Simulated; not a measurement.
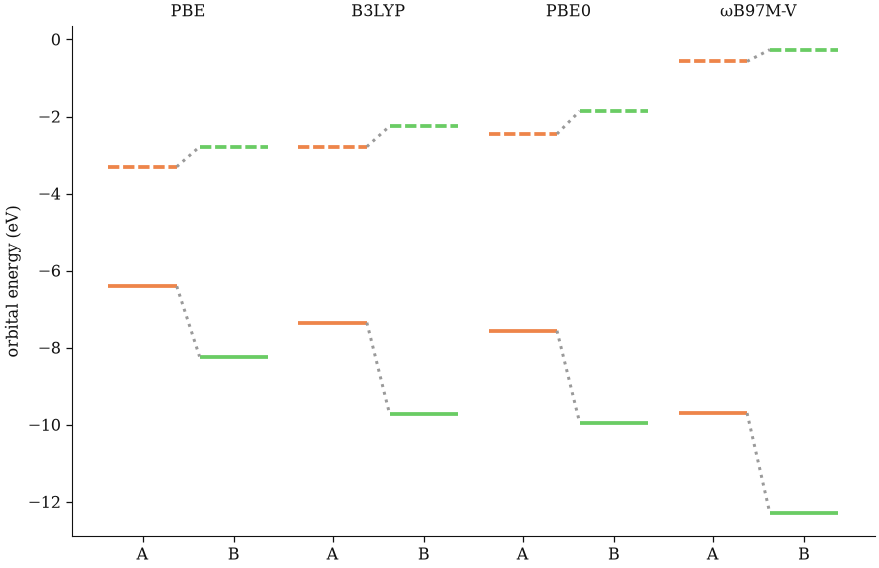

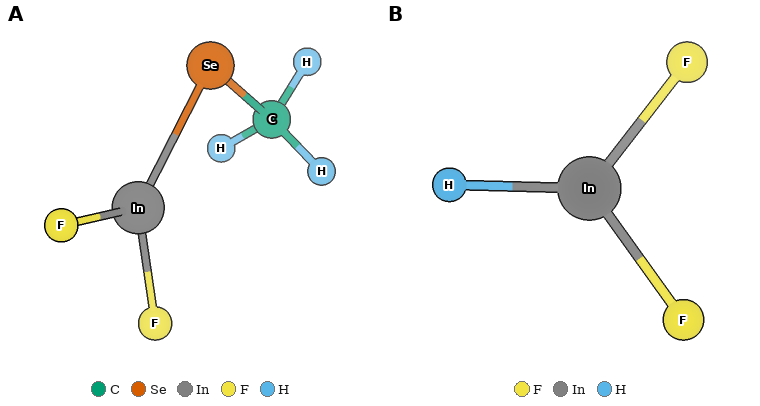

One change: A, CH₃F₂InSe (SMILES C[Se][In]([F])[F]), becomes B, InHF₂ (SMILES [F][InH][F]). CH₃Se (bound through Se) on In is replaced by H. HOMO (solid) and LUMO (dashed) computed in def2-TZVPP at PBE0-D4/def2-TZVP geometries, both minima by their frequencies, gas phase.

**What does the change do to HOMO and LUMO?**

PBE: the HOMO falls by 1.82 eV, the LUMO rises by 0.52 eV, and the separation goes from 3.10 to 5.44 eV. B3LYP: the HOMO falls by 2.38 eV, the LUMO rises by 0.53 eV, and the separation goes from 4.57 to 7.48 eV. PBE0: the HOMO falls by 2.39 eV, the LUMO rises by 0.60 eV, and the separation goes from 5.11 to 8.10 eV. ωB97M-V: the HOMO falls by 2.60 eV, the LUMO rises by 0.30 eV, and the separation goes from 9.13 to 12.03 eV.

**Do the functionals agree on the effect?**

They agree on the direction for both levels; the HOMO shift lies between −2.60 and −1.82 eV and the LUMO shift between 0.30 and 0.60 eV, while the separations themselves differ by up to 6.6 eV between functionals.

Caveats: core potentials past krypton; spin-orbit coupling is left out, and with In it can shift these values; one conformer of each flexible molecule.
